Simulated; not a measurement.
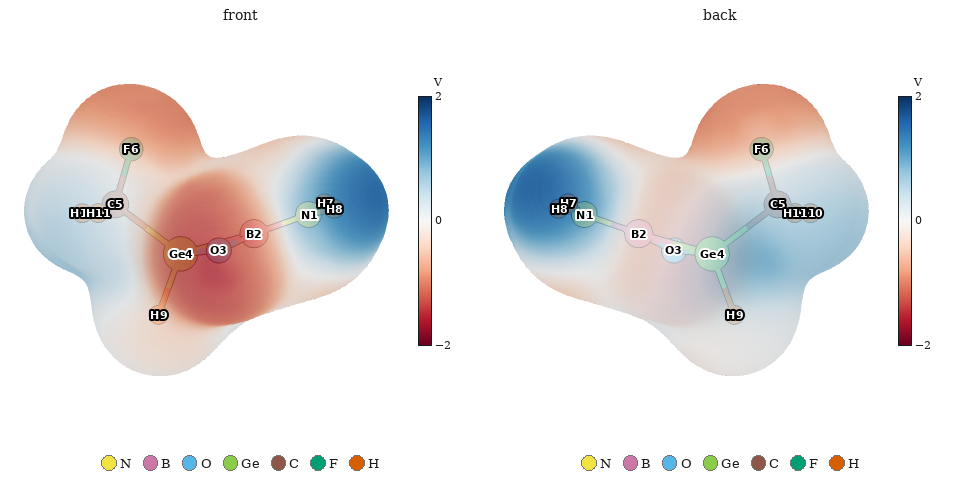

Figure 1: CH₅BFGeNO. The molecular electrostatic potential painted on the density surface at 0.001 e/bohr³, seen from the front and from behind; red is negative and blue positive.

The calculation used RKS PBE/def2-SVP.

```csv
atom,x (Å),y (Å),z (Å)
N,-2.5719,0.0727,0.4244
B,-1.2920,0.3579,-0.0596
O,-0.4628,1.3765,-0.2398
Ge,0.4342,-0.3236,-0.8810
C,2.0825,-0.3572,0.2416
F,1.7850,-0.8079,1.5188
H,-2.9513,-0.8706,0.4582
H,-3.1744,0.7966,0.8199
H,0.8713,0.0350,-2.3391
H,2.8540,-1.0136,-0.2220
H,2.4907,0.6772,0.2990
```

> Where is the surface potential most negative and most positive?

The most negative region (about −1.5 V) lies over O3, the most positive (about +1.6 V) over H7 and H8. O3 is a likely acceptor of a hydrogen bond.

The PBE/def2-SVP relaxation behind this (11 atoms in its input) needed 20 s of wall time on 2 threads of AMD EPYC 9R45 (Zen 5), with a peak memory of 0.24 GiB. The host was shared, and the program was a development build.
